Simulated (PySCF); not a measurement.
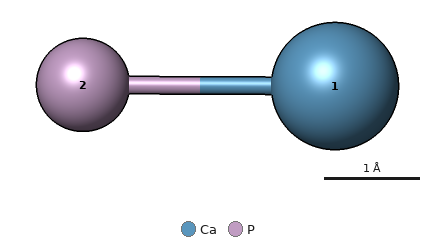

Figure 1. The structure as given in the input (ball-and-stick view, seen on its broad side; atoms are numbered from 1 in the order of the input). Sticks mark near contacts.

## Run report: CaP, single-point calculation

CaP, multiplicity 4, computed with UHF/lanl2dz (PySCF 2.14.0).

Some settings of this run were made unusual or wrong on purpose.

**Input**
```python
from pyscf import gto, scf

mol = gto.M(
    atom='Ca 0 0 0; P 0 0 2.655',
    basis='lanl2dz',
    ecp={'Ca': 'lanl2dz', 'P': 'lanl2dz'},
    charge=0,
    spin=3,
    verbose=3,
)
mf = scf.UHF(mol)
mf = mf.density_fit(auxbasis='def2-universal-jkfit')
mf.diis = False
mf.kernel()
mf.dip_moment()
print('orbital energies (hartree):', [e[max(0, n-3):n+3].round(4) for e, n in zip(mf.mo_energy, mol.nelec)])
```

Command:
```bash
OMP_NUM_THREADS=1 python input.py
```

**The program's output**
```
WARN: HOMO 0.0773984184700123 >= LUMO 0.0300412041962396

converged SCF energy = -42.4903473928115  <S^2> = 3.7545595  2S+1 = 4.0022791
Dipole moment(X, Y, Z, Debye): -0.00000, -0.00000, -4.33734
orbital energies (hartree): [array([-0.3307, -0.2843, -0.2303,  0.0078,  0.0143,  0.058 ]), array([-1.4059, -0.5715, -0.227 , -0.0152,  0.0182,  0.0445])]
```

**What the run reported**

| quantity | value |
| --- | --- |
| outcome | converged |
| SCF energy | −42.490347 hartree |
| ⟨S²⟩ | 3.755 |
| dipole moment | 4.34 D |
| hardware | 1 CPU thread, shared host |
| wall time | 0.78 s |

Some settings of this run were drawn to be unusual or wrong. It converged; results that depend on the unusual settings are not reference values.

Hardware: one thread of Arm Neoverse V1. The machine was shared with other jobs.
